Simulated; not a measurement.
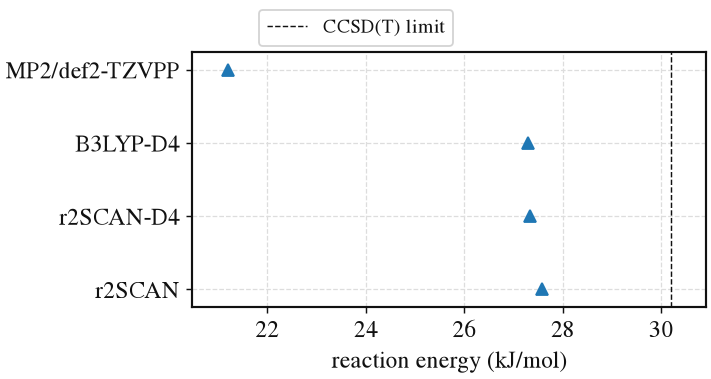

Electronic reaction energy of SnGeH₅Cl ([Cl][SnH2][GeH3]) + C₂H₆O (CCO) → C₂H₈GeO (CC[O][GeH3]) + SnH₃Cl ([Cl][SnH3]) (SMILES in brackets) at several levels (functionals in def2-TZVPP unless a basis is named), isolated molecules at PBE0-D4 triple-zeta geometries, minima by their frequencies, no zero-point or thermal terms. The line is frozen-core CCSD(T) at the basis limit (MP2 extrapolated from triple and quadruple zeta, plus CCSD(T) less MP2 in a smaller set). No dispersion term is added to r2SCAN. The distance of MP2/def2-TZVPP to the limit includes basis error. Core potentials past Kr. The limit lies 10.3 kJ/mol from CCSD(T)/def2-TZVPP, so the line itself is uncertain by a part of that.

> What do zero-point energy and temperature add?

Zero-point change −8.6 kJ/mol; at 298.15 K and 1 bar the CCSD(T) limit plus thermal terms gives an enthalpy of reaction of 20.0 and a free energy of 25.4 kJ/mol (harmonic PBE0-D4 modes, ideal gas).

> Which level comes closest to the line (CCSD(T) limit), and which misses most?

Closest r2SCAN (27.6 kJ/mol), against 30.2 kJ/mol; farthest MP2/def2-TZVPP (21.2 kJ/mol).

Note: no scalar relativity up to krypton; outer-core shells are correlated without core-valence functions, which makes the correlated values less sure; spin-orbit coupling is left out, and with Sn it can shift these values; one conformer of each flexible molecule.
